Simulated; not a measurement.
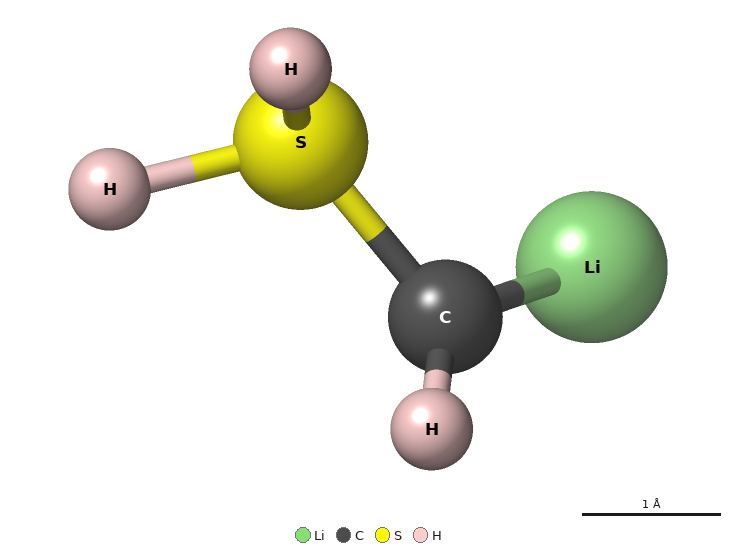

The picture shows the input geometry.

Input file:

```yaml
crystal:
  periodic: [false, false, false]
  atoms:
    - {symbol: Li, position_ang: [-0.989271, 2.146032, 0.328567]}
    - {symbol: C, position_ang: [-0.059569, 0.529774, 0.624635]}
    - {symbol: S, position_ang: [-0.161449, -0.416661, -0.747113]}
    - {symbol: H, position_ang: [-0.554158, -1.795690, -0.553797]}
    - {symbol: H, position_ang: [1.076562, -0.985887, -1.233200]}
    - {symbol: H, position_ang: [0.517350, 0.063966, 1.451377]}
basis:
  gaussian: {orbitals: def2-TZVP}
hamiltonian: {xc: pbe0, dispersion: d4}
relax: {f_tol: 0.005, max_steps: 200}
```

It was started with:

```sh
dft run in.yaml --threads 2 --pin off --events-out ev --progress --plain --max-ram 4352MiB
```

What the program printed (its end):

```
712 factors; their error is unknown
mean field -12117.86408287 eV, -445.3232912622 hartree, gradient 1.9e-5 eV, S^2 0.000000; 1 other end points of the search recorded, 0 dependent functions left out
the calculation of the forces begins
reference -12117.86411984 eV, -445.3232926210 hartree; 14, 14 occupied and 86, 86 virtual orbitals, 712 factors
Total energy: -12117.94074457 eV, -445.3261085277 hartree
Atom 0 at    -0.967976     2.158389     0.391450 Å, force    -0.000098     0.000352     0.000196 eV/Å
Atom 1 at    -0.077050     0.514571     0.566249 Å, force    -0.000870     0.000787    -0.000205 eV/Å
Atom 2 at    -0.150421    -0.454450    -0.764269 Å, force     0.000671    -0.001878    -0.001933 eV/Å
Atom 3 at    -0.534167    -1.775230    -0.522107 Å, force    -0.000079     0.000710     0.000280 eV/Å
Atom 4 at     1.072249    -0.975803    -1.192853 Å, force    -0.000568     0.000483     0.000362 eV/Å
Atom 5 at     0.486830     0.074057     1.391998 Å, force     0.000944    -0.000453     0.001300 eV/Å
Dipole moment:    -0.426482     0.767008    -0.107339 e Å
```

Run time: the PBE0-D4/def2-TZVP run behind this (6 atoms in its input) took 15 s of wall time on 2 threads of Arm Neoverse V1. The host was shared with other jobs. The program was a development build.
